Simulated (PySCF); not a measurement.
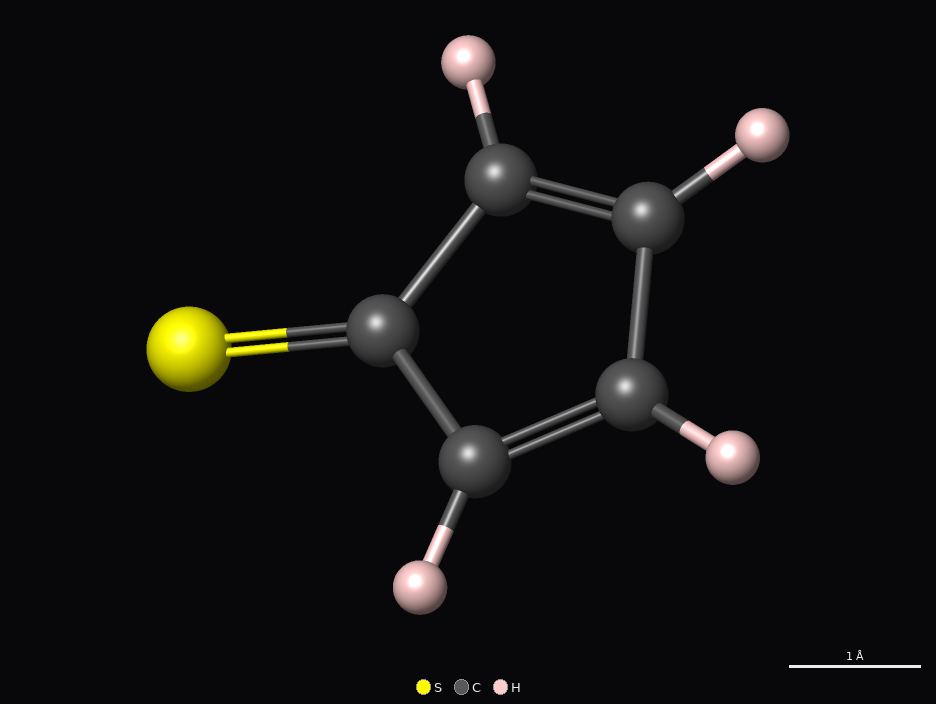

Double and triple bonds are drawn as two and three sticks.

Computed geometry: PBE0-D3(BJ)/def2-SVP optimisation. No frequency run is at hand to confirm it as a minimum.

Description:

The molecule is C5H4S. As SMILES it reads `S=C1C=CC=C1`. Independent rings (smallest set): 1 of 5 members. Among its groups: alkene. This geometry has C2v symmetry. All atoms lie on one plane. Coordination: 5 C trigonal planar.

Time and hardware: the PBE0-D3(BJ)/def2-SVP geometry optimisation behind this (10 atoms in its input) took 56 s of wall time on one thread of Arm Neoverse N1, with a peak memory of 0.43 GiB. The host was shared, so the time is rough.
